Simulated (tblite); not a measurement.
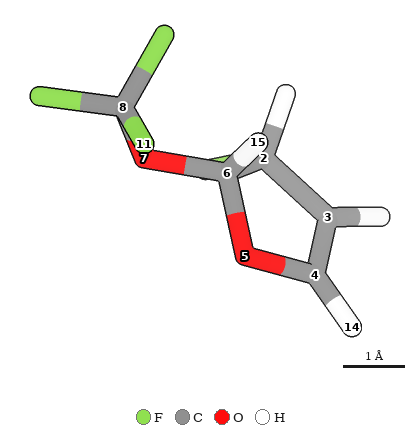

Figure 1. The starting structure (stick view, seen at a tilt; atoms are numbered from 1 in the order of the input). Bond lengths as drawn: C–C 1.34 to 1.51 Å, C–F 1.38 to 1.40 Å, C–H 1.08 to 1.12 Å and C–O 1.38 to 1.42 Å.

**Geometry relaxation, with input and output: C5H4F4O2 (part 1 of 3)**

The run: geometry relaxation of C5H4F4O2. Method and program: GFN2-xTB geometry optimisation, gas phase (tblite 0.8.0).

It belongs to a series of runs on one base structure; here: constitutional isomer.

### Input file
```
{"job": {"kind": "relax", "xc": "GFN2-xTB", "basis": "xTB"}, "charge": 0, "multiplicity": 1}
F     -0.637600    -2.062100    -0.104200
C     -0.814600    -0.829200     0.513400
C     -2.110100    -0.247200     0.226900
C     -1.985200     0.664500    -0.746900
O     -0.650000     0.713800    -1.107300
C      0.154000     0.167100    -0.073600
O      1.278500    -0.478100    -0.573500
C      2.435900     0.166500    -0.075600
F      3.508900    -0.549600    -0.622700
F      2.417500     0.059700     1.308100
F      2.428300     1.482700    -0.476300
H     -0.588100    -0.889900     1.609200
H     -3.066800    -0.484200     0.706400
H     -2.760200     1.267100    -1.187200
H      0.385200     1.026900     0.581300
```

The first line tells a small driver script what to run in tblite; the rest is the geometry in Å.

Machine: 1 CPU thread, shared host.

Command:
```bash
OMP_NUM_THREADS=1 python <driver script> task.json out
```

### The program's output
```
step      E/eV     max force
  0   -1082.05687    3.096
  1   -1082.66620    1.606
  2   -1082.83836    1.682
  3   -1082.91490    1.011
  4   -1082.95759    0.439
  5   -1082.97202    0.364
  6   -1082.98926    0.356
  7   -1083.00363    0.364
  8   -1083.01752    0.308
  9   -1083.02633    0.261
 10   -1083.03287    0.220
 11   -1083.03900    0.210
 12   -1083.04517    0.173
 13   -1083.04996    0.188
 14   -1083.05388    0.170
 15   -1083.05762    0.161
 16   -1083.06156    0.156
 17   -1083.06596    0.181
 18   -1083.07104    0.198
 19   -1083.07724    0.227
 20   -1083.08499    0.255
 21   -1083.09384    0.246
 22   -1083.10271    0.290
 23   -1083.11126    0.286
 24   -1083.12070    0.262
 25   -1083.13191    0.244
 26   -1083.14401    0.276
 27   -1083.15405    0.245
 28   -1083.16178    0.264
 29   -1083.16533    0.425
 30   -1083.17312    0.237
 31   -1083.17733    0.158
 32   -1083.18215    0.178
 33   -1083.18581    0.157
 34   -1083.19082    0.142
 35   -1083.19462    0.167
 36   -1083.19766    0.142
 37   -1083.20087    0.144
 38   -1083.20450    0.175
 39   -1083.20528    0.233
 40   -1083.20955    0.113
 41   -1083.21123    0.090
 42   -1083.21345    0.081
 43   -1083.21455    0.072
 44   -1083.21581    0.069
 45   -1083.21672    0.072
 46   -1083.21748    0.100
 47   -1083.21802    0.075
 48   -1083.21846    0.064
 49   -1083.21880    0.052
 50   -1083.21906    0.040
 51   -1083.21926    0.034
 52   -1083.21940    0.026
 53   -1083.21951    0.028
 54   -1083.21962    0.028
 55   -1083.21974    0.030
 56   -1083.21986    0.029
 57   -1083.21999    0.031
 58   -1083.22013    0.040
 59   -1083.22031    0.044
 60   -1083.22053    0.044
 61   -1083.22084    0.047
 62   -1083.22129    0.054
 63   -1083.22197    0.072
 64   -1083.22289    0.099
 65   -1083.22395    0.119
 66   -1083.22495    0.097
 67   -1083.22574    0.060
 68   -1083.22637    0.056
 69   -1083.22682    0.059
 70   -1083.22710    0.068
 71   -1083.22737    0.045
 72   -1083.22764    0.037
 73   -1083.22815    0.045
 74   -1083.22839    0.045
 75   -1083.22875    0.039
 76   -1083.22902    0.038
 77   -1083.22936    0.043
 78   -1083.22961    0.032
 79   -1083.22978    0.027
 80   -1083.22990    0.031
 81   -1083.23005    0.030
 82   -1083.23026    0.041
 83   -1083.23052    0.043
 84   -1083.23080    0.045
 85   -1083.23106    0.043
 86   -1083.23142    0.057
 87   -1083.23199    0.067
 88   -1083.23267    0.067
 89   -1083.23359    0.066
 90   -1083.23459    0.067
 91   -1083.23554    0.077
 92   -1083.23623    0.126
 93   -1083.23703    0.100
 94   -1083.23786    0.084
 95   -1083.23936    0.131
 96   -1083.24014    0.087
 97   -1083.24151    0.127
 98   -1083.24269    0.091
 99   -1083.24336    0.065
100   -1083.24389    0.081
101   -1083.24385    0.098
102   -1083.24443    0.067
103   -1083.24459    0.051
104   -1083.24483    0.038
105   -1083.24506    0.035
106   -1083.24528    0.036
107   -1083.24541    0.031
108   -1083.24551    0.028
109   -1083.24561    0.030
110   -1083.24571    0.024
111   -1083.24578    0.062
112   -1083.24590    0.029
113   -1083.24600    0.019
114   -1083.24610    0.017
115   -1083.24617    0.023
116   -1083.24623    0.021
117   -1083.24629    0.017
118   -1083.24632    0.018
119   -1083.24635    0.015
120   -1083.24637    0.013
121   -1083.24638    0.006
```

### Trajectory as extended XYZ (Å, eV, eV/Å), 32 of the 122 frames kept, from step=0 to step=121
```
15
Properties=species:S:1:pos:R:3:forces:R:3 step=0 energy=-1082.05687
F    -0.6376   -2.0621   -0.1042   -0.0980   0.2650   0.5530
C    -0.8146   -0.8292    0.5134    1.0340  -1.1630   2.3360
C    -2.1101   -0.2472    0.2269   -2.7340   0.9630  -0.1960
C    -1.9852    0.6645   -0.7469    1.1150  -1.3940   0.9450
O    -0.6500    0.7138   -1.1073   -0.0550   1.8910  -1.5050
C     0.1540    0.1671   -0.0736   -1.3390   0.3050  -1.1740
O     1.2785   -0.4781   -0.5735    2.3710   1.7010   1.0340
C     2.4359    0.1665   -0.0756   -1.0750  -1.8770  -1.5000
F     3.5089   -0.5496   -0.6227   -1.8300   1.9660   1.4850
F     2.4175    0.0597    1.3081    0.7040   0.5900  -2.1300
F     2.4283    1.4827   -0.4763    0.7310  -1.9910   1.0280
H    -0.5881   -0.8899    1.6092   -0.2460  -0.7400  -0.5560
H    -3.0668   -0.4842    0.7064    0.7780  -0.1210  -0.2280
H    -2.7602    1.2671   -1.1872    0.5680   0.0370  -0.2880
H     0.3852    1.0269    0.5813    0.0780  -0.4320   0.1960
15
Properties=species:S:1:pos:R:3:forces:R:3 step=4 energy=-1082.95759
F    -0.6461   -2.0582   -0.0576   -0.1030  -0.0750   0.2890
C    -0.8150   -0.8370    0.5568    0.0550   0.0860   0.1920
C    -2.1465   -0.2353    0.2386   -0.0410   0.1700  -0.0950
C    -1.9570    0.6381   -0.7465   -0.0620  -0.1590   0.1210
O    -0.6576    0.7924   -1.1480   -0.0720   0.0990   0.2500
C     0.1131    0.1933   -0.1236   -0.1670  -0.0810   0.0690
O     1.2824   -0.4408   -0.5765    0.1830   0.1720  -0.1970
C     2.3912    0.1265   -0.1109   -0.0890  -0.1510  -0.2220
F     3.4635   -0.4779   -0.5695    0.0680  -0.1710  -0.1470
F     2.4663    0.0909    1.2285   -0.0020  -0.0430   0.2700
F     2.4834    1.4149   -0.4295    0.1450   0.4040  -0.0940
H    -0.5891   -0.9466    1.6229    0.0140  -0.2120  -0.0930
H    -3.0692   -0.5021    0.7104    0.0320  -0.0870  -0.0880
H    -2.7024    1.2564   -1.2041    0.1110   0.0840  -0.3290
H     0.3787    0.9935    0.5870   -0.0710  -0.0380   0.0720
15
Properties=species:S:1:pos:R:3:forces:R:3 step=8 energy=-1083.01752
F    -0.6713   -2.0746    0.0050   -0.0950  -0.1060  -0.0790
C    -0.8197   -0.8308    0.5789   -0.0440  -0.1140  -0.0540
C    -2.1533   -0.2248    0.2467    0.0090  -0.0660   0.0090
C    -1.9688    0.6334   -0.7490    0.0400   0.1320  -0.0110
O    -0.6681    0.8216   -1.1109    0.0940  -0.0400  -0.0230
C     0.1030    0.1917   -0.1147    0.1480   0.0530   0.0910
O     1.2849   -0.4020   -0.6167   -0.0700   0.1400   0.0800
C     2.3953    0.1344   -0.1309    0.1000   0.1760   0.0700
F     3.4589   -0.4933   -0.5877   -0.0880   0.0160  -0.0720
F     2.4697    0.0881    1.2247   -0.0920  -0.0440  -0.2910
F     2.5224    1.4414   -0.4291    0.0820  -0.1700   0.0300
H    -0.5838   -0.9909    1.6301   -0.0170   0.1980   0.1700
H    -3.0726   -0.5264    0.6954   -0.1020  -0.0900  -0.0320
H    -2.6670    1.2621   -1.2705   -0.0350  -0.1070  -0.0680
H     0.3661    0.9780    0.6068    0.0700   0.0240   0.1810
15
Properties=species:S:1:pos:R:3:forces:R:3 step=12 energy=-1083.04517
F    -0.7027   -2.0955    0.0262    0.0210   0.1480   0.0350
C    -0.8259   -0.8411    0.5896   -0.0080   0.1130   0.0500
C    -2.1587   -0.2278    0.2441   -0.0020  -0.0170  -0.0590
C    -1.9638    0.6426   -0.7445    0.0240  -0.1250   0.0030
O    -0.6574    0.8323   -1.0875   -0.0160   0.0810   0.1060
C     0.1082    0.1986   -0.0897   -0.0930  -0.0090   0.0210
O     1.2801   -0.3616   -0.6297    0.0140  -0.0680  -0.0380
C     2.4040    0.1516   -0.1455   -0.0730  -0.1100  -0.0910
F     3.4456   -0.5018   -0.6167    0.0130   0.0010  -0.0720
F     2.4597    0.0772    1.1963    0.0940  -0.0030   0.1450
F     2.5650    1.4483   -0.4298    0.0690   0.0850  -0.0290
H    -0.5898   -0.9737    1.6528   -0.0950   0.0780  -0.0930
H    -3.0854   -0.5540    0.6737    0.0620   0.0070  -0.1180
H    -2.6543    1.2411   -1.3149    0.0060  -0.1070   0.0930
H     0.3708    0.9718    0.6538   -0.0170  -0.0740   0.0470
15
Properties=species:S:1:pos:R:3:forces:R:3 step=16 energy=-1083.06156
F    -0.7152   -2.0823    0.0460    0.1290  -0.0440   0.0200
C    -0.8337   -0.8281    0.6008    0.0100  -0.0200  -0.0110
C    -2.1617   -0.2365    0.2341   -0.0210   0.0080   0.0060
C    -1.9569    0.6302   -0.7486   -0.0470   0.0640  -0.0740
O    -0.6515    0.8611   -1.0524   -0.0090   0.0890   0.0000
C     0.1054    0.2058   -0.0687    0.0760   0.0550  -0.0030
O     1.2730   -0.3448   -0.6383   -0.0050   0.0120   0.0910
C     2.4053    0.1517   -0.1623    0.0890   0.0360   0.0720
F     3.4354   -0.5070   -0.6520   -0.0130  -0.0530  -0.0200
F     2.4739    0.0688    1.1863    0.0800  -0.0200  -0.1060
F     2.6031    1.4529   -0.4331   -0.1150  -0.1060  -0.0020
H    -0.6146   -0.9429    1.6622   -0.0240  -0.0250   0.1210
H    -3.0903   -0.5766    0.6339   -0.0930  -0.0770  -0.0370
H    -2.6506    1.2043   -1.3277   -0.1140   0.0570  -0.0600
H     0.3740    0.9514    0.6978    0.0560   0.0240   0.0040
15
Properties=species:S:1:pos:R:3:forces:R:3 step=20 energy=-1083.08499
F    -0.6788   -2.0639    0.0883    0.0980  -0.0140   0.0620
C    -0.8434   -0.8057    0.6221   -0.0500  -0.0170   0.0440
C    -2.1758   -0.2482    0.2077   -0.0120  -0.0980  -0.1390
C    -1.9632    0.6252   -0.7705    0.0060   0.1140   0.1920
O    -0.6522    0.9357   -0.9892   -0.0290  -0.1220   0.0000
C     0.1107    0.2343   -0.0323   -0.1740   0.0490   0.1150
O     1.2648   -0.3262   -0.6216   -0.1160  -0.0760   0.0050
C     2.4249    0.1451   -0.1766   -0.1880  -0.1220  -0.1210
F     3.4179   -0.5352   -0.7162   -0.0160   0.0270   0.0220
F     2.5364    0.0466    1.1595    0.1150  -0.0460   0.0990
F     2.6209    1.4392   -0.4456    0.0330   0.1060  -0.0460
H    -0.6683   -0.9024    1.7006   -0.0100  -0.0160  -0.1020
H    -3.1164   -0.6350    0.5480    0.1070  -0.0330  -0.0740
H    -2.6826    1.1657   -1.3599    0.1460   0.0410  -0.0310
H     0.4006    0.9329    0.7638    0.0900   0.2080  -0.0250
15
Properties=species:S:1:pos:R:3:forces:R:3 step=23 energy=-1083.11126
F    -0.6170   -2.0516    0.1267    0.0020   0.1550   0.0880
C    -0.8566   -0.7926    0.6394   -0.0030   0.0590  -0.0360
C    -2.1880   -0.2741    0.1681    0.0590  -0.1140  -0.0010
C    -1.9714    0.6445   -0.7659    0.0410  -0.0980   0.0220
O    -0.6581    0.9789   -0.9462   -0.0090  -0.0480   0.1510
C     0.0981    0.2679    0.0088    0.0810  -0.0740   0.0490
O     1.2383   -0.3299   -0.5933    0.0120   0.0300   0.0660
C     2.4197    0.1255   -0.1926    0.0130   0.0670   0.0660
F     3.3995   -0.5545   -0.7590   -0.1760   0.0240  -0.0950
F     2.6087    0.0226    1.1427   -0.1330  -0.0110  -0.0940
F     2.6188    1.4270   -0.4614   -0.0360  -0.1050  -0.0200
H    -0.7129   -0.8774    1.7234   -0.0650   0.0110  -0.0850
H    -3.1278   -0.6886    0.4718    0.0650  -0.0440  -0.0530
H    -2.6945    1.1530   -1.3845    0.2660   0.0730   0.0740
H     0.4390    0.9573    0.8001   -0.1170   0.0750  -0.1320
15
Properties=species:S:1:pos:R:3:forces:R:3 step=27 energy=-1083.15405
F    -0.5262   -2.0029    0.2493    0.0880  -0.1600  -0.0420
C    -0.8837   -0.7537    0.6861    0.0760  -0.1150   0.1030
C    -2.1992   -0.3464    0.0900    0.0850   0.0980   0.0540
C    -1.9603    0.6406   -0.7602    0.0950  -0.0670  -0.1670
O    -0.6682    1.0793   -0.7927    0.0340   0.0690  -0.1280
C     0.0893    0.3221    0.1140   -0.0450   0.0420  -0.0680
O     1.1895   -0.2955   -0.5452   -0.0480  -0.0190  -0.0380
C     2.4127    0.1093   -0.2310   -0.0550  -0.0230  -0.0600
F     3.3040   -0.5965   -0.9037   -0.0720  -0.0560  -0.0310
F     2.7039   -0.0333    1.0758   -0.0870  -0.0030   0.0350
F     2.6533    1.3995   -0.4989   -0.0900   0.0900   0.0030
H    -0.8341   -0.8079    1.7731   -0.0930   0.0690   0.2160
H    -3.1345   -0.8334    0.2813    0.1540  -0.0520  -0.0160
H    -2.6256    1.1267   -1.4465    0.0020   0.1730   0.0310
H     0.4745    1.0000    0.8866   -0.0440  -0.0450   0.1070
15
Properties=species:S:1:pos:R:3:forces:R:3 step=31 energy=-1083.17733
F    -0.4819   -1.9979    0.2980   -0.0020   0.0650   0.1440
C    -0.8844   -0.7504    0.7144   -0.0030   0.0430  -0.0180
C    -2.1854   -0.3655    0.0656    0.0820   0.0240  -0.0760
C    -1.9411    0.6289   -0.7774    0.0370   0.0690   0.0120
O    -0.6664    1.1160   -0.7483    0.0130  -0.1100  -0.0250
C     0.0835    0.3432    0.1489   -0.0030  -0.0290   0.0430
O     1.1634   -0.2832   -0.5321   -0.0180   0.0160  -0.0490
C     2.3985    0.1036   -0.2509   -0.0770  -0.0240  -0.0230
F     3.2499   -0.6159   -0.9618   -0.0150   0.0330   0.0590
F     2.7192   -0.0543    1.0493   -0.0310  -0.0010  -0.0630
F     2.6504    1.3952   -0.5124   -0.0740  -0.0180   0.0050
H    -0.8919   -0.7760    1.8117   -0.0030  -0.0130  -0.0850
H    -3.1077   -0.8947    0.2089    0.1560   0.0130  -0.0190
H    -2.5856    1.1466   -1.4616   -0.0710   0.0210   0.0200
H     0.4754    1.0126    0.9259    0.0060  -0.0900   0.0750
15
Properties=species:S:1:pos:R:3:forces:R:3 step=35 energy=-1083.19462
F    -0.4175   -1.9694    0.4052   -0.0420  -0.0690   0.0810
C    -0.8906   -0.7268    0.7443   -0.0340  -0.0710  -0.0350
C    -2.1566   -0.3939    0.0073    0.0190  -0.0330   0.0030
C    -1.9149    0.6357   -0.7921    0.0180   0.0430   0.0620
O    -0.6565    1.1579   -0.6837   -0.1180   0.0960   0.0690
C     0.0794    0.3671    0.2062   -0.0040   0.0160  -0.0920
O     1.1223   -0.2704   -0.5198    0.0490  -0.0500   0.0360
C     2.3695    0.0896   -0.2815    0.0460   0.0190  -0.0050
F     3.1808   -0.6353   -1.0329    0.0190   0.0480   0.0220
F     2.7445   -0.0864    1.0004   -0.0510  -0.0320   0.0080
F     2.6285    1.3818   -0.5336   -0.0280   0.0200  -0.0410
H    -0.9747   -0.7288    1.8379   -0.0170   0.0630  -0.0340
H    -3.0490   -0.9800    0.0956    0.0460   0.0570  -0.0320
H    -2.5582    1.1610   -1.4753    0.0440  -0.0490   0.0180
H     0.4888    1.0057    1.0002    0.0520  -0.0590  -0.0600
15
Properties=species:S:1:pos:R:3:forces:R:3 step=39 energy=-1083.20528
F    -0.3596   -1.9500    0.5879   -0.1050   0.0700  -0.0010
C    -0.9077   -0.7071    0.7793    0.0630  -0.0810   0.1020
C    -2.1149   -0.4450   -0.0754    0.1230   0.0570   0.0070
C    -1.8814    0.6501   -0.7872    0.0030  -0.0900   0.0320
O    -0.6721    1.2513   -0.5471   -0.0680  -0.2100   0.0750
C     0.0729    0.3990    0.2741   -0.0310  -0.0970   0.0930
O     1.0773   -0.2502   -0.5044   -0.0320   0.0670  -0.1010
C     2.3445    0.0811   -0.3282   -0.1060  -0.0600  -0.0010
F     3.0944   -0.6483   -1.1394    0.0250   0.0840   0.0780
F     2.7700   -0.1405    0.9303    0.0430   0.0720  -0.0540
F     2.6167    1.3716   -0.5749   -0.0040  -0.0440   0.0440
H    -1.0977   -0.6375    1.8616   -0.0270   0.0580  -0.1060
H    -2.9719   -1.0893   -0.0830    0.0730   0.1000  -0.0400
H    -2.4990    1.1492   -1.5074   -0.0190   0.0740  -0.0190
H     0.5241    0.9736    1.0918    0.0620   0.0000  -0.1090
15
Properties=species:S:1:pos:R:3:forces:R:3 step=43 energy=-1083.21455
F    -0.3717   -1.9628    0.6072   -0.0260   0.0560   0.0370
C    -0.9026   -0.7143    0.7843   -0.0700   0.0050  -0.0100
C    -2.1014   -0.4487   -0.0795   -0.0530  -0.0110  -0.0030
C    -1.8789    0.6500   -0.7841    0.0460  -0.0080  -0.0090
O    -0.6721    1.2465   -0.5298   -0.0100  -0.0210  -0.0040
C     0.0745    0.3851    0.2782    0.0440   0.0200  -0.0450
O     1.0702   -0.2502   -0.5230    0.0320  -0.0310  -0.0180
C     2.3334    0.0811   -0.3322    0.0480   0.0180  -0.0200
F     3.1008   -0.6359   -1.1348    0.0180  -0.0180  -0.0090
F     2.7596   -0.1351    0.9267   -0.0420   0.0200  -0.0040
F     2.6063    1.3728   -0.5737   -0.0410   0.0340   0.0250
H    -1.1095   -0.6151    1.8573   -0.0040  -0.0300   0.0230
H    -2.9592   -1.0846   -0.0963   -0.0430  -0.0400  -0.0160
H    -2.4945    1.1570   -1.5043    0.0300   0.0130   0.0510
H     0.5407    0.9622    1.0822    0.0700  -0.0070   0.0000
15
Properties=species:S:1:pos:R:3:forces:R:3 step=47 energy=-1083.21802
F    -0.3736   -1.9590    0.6466    0.0120  -0.0490  -0.0080
C    -0.9090   -0.7118    0.7904    0.0330   0.0230   0.0130
C    -2.0965   -0.4570   -0.0919   -0.0240  -0.0170   0.0100
C    -1.8690    0.6481   -0.7837   -0.0270   0.0290   0.0090
O    -0.6711    1.2507   -0.5092    0.0610   0.0240  -0.0360
C     0.0796    0.3806    0.2816   -0.0020  -0.0130   0.0190
O     1.0658   -0.2565   -0.5352   -0.0200  -0.0200   0.0270
C     2.3279    0.0815   -0.3424   -0.0160   0.0120   0.0100
F     3.1012   -0.6307   -1.1426    0.0240   0.0350  -0.0130
F     2.7494   -0.1330    0.9180   -0.0070  -0.0080   0.0120
F     2.5864    1.3784   -0.5736    0.0010  -0.0020  -0.0270
H    -1.1317   -0.5987    1.8595   -0.0100   0.0180   0.0150
H    -2.9490   -1.1001   -0.1264   -0.0230  -0.0200  -0.0050
H    -2.4819    1.1679   -1.4945   -0.0020   0.0140  -0.0190
H     0.5673    0.9477    1.0814    0.0000  -0.0240  -0.0080
15
Properties=species:S:1:pos:R:3:forces:R:3 step=51 energy=-1083.21926
F    -0.3843   -1.9682    0.6260    0.0000   0.0090   0.0110
C    -0.9061   -0.7151    0.7852   -0.0200  -0.0100  -0.0100
C    -2.1045   -0.4491   -0.0803   -0.0150   0.0050  -0.0070
C    -1.8750    0.6508   -0.7810    0.0160   0.0100  -0.0040
O    -0.6626    1.2383   -0.5335   -0.0100  -0.0130   0.0180
C     0.0831    0.3718    0.2683    0.0060  -0.0070  -0.0120
O     1.0740   -0.2693   -0.5370    0.0140  -0.0210  -0.0100
C     2.3307    0.0842   -0.3357    0.0110  -0.0080  -0.0060
F     3.1228   -0.6192   -1.1251    0.0040   0.0080  -0.0130
F     2.7398   -0.1237    0.9303    0.0130   0.0140   0.0050
F     2.5786    1.3823   -0.5708   -0.0160  -0.0010   0.0010
H    -1.1166   -0.6057    1.8574    0.0130   0.0060   0.0030
H    -2.9633   -1.0859   -0.1035   -0.0030   0.0070   0.0070
H    -2.4929    1.1739   -1.4863    0.0170   0.0000   0.0000
H     0.5719    0.9428    1.0642   -0.0290   0.0010   0.0180
15
Properties=species:S:1:pos:R:3:forces:R:3 step=55 energy=-1083.21974
F    -0.3899   -1.9717    0.6235   -0.0120  -0.0100  -0.0040
C    -0.9077   -0.7174    0.7824    0.0090   0.0010   0.0070
C    -2.1090   -0.4454   -0.0775    0.0140  -0.0070   0.0030
C    -1.8750    0.6524   -0.7805   -0.0060  -0.0160  -0.0030
O    -0.6591    1.2330   -0.5385    0.0070  -0.0030  -0.0130
C     0.0852    0.3651    0.2624   -0.0080  -0.0010   0.0180
O     1.0789   -0.2777   -0.5394   -0.0080   0.0090   0.0270
C     2.3330    0.0846   -0.3347   -0.0030   0.0090  -0.0010
F     3.1330   -0.6120   -1.1217    0.0030  -0.0040   0.0050
F     2.7378   -0.1171    0.9343    0.0190   0.0000  -0.0230
F     2.5715    1.3843   -0.5701   -0.0130   0.0080  -0.0020
H    -1.1094   -0.6058    1.8565   -0.0030   0.0040  -0.0090
H    -2.9695   -1.0797   -0.0951   -0.0100   0.0140  -0.0020
H    -2.4919    1.1775   -1.4845    0.0050   0.0080  -0.0070
H     0.5677    0.9377    1.0612    0.0050  -0.0120   0.0030
```

Timing: the GFN2-xTB geometry optimisation behind this (15 atoms in its input) took 0.83 s (wall time) on one thread of Arm Neoverse V1, with a peak memory of 0.18 GiB. The machine was shared with other jobs.
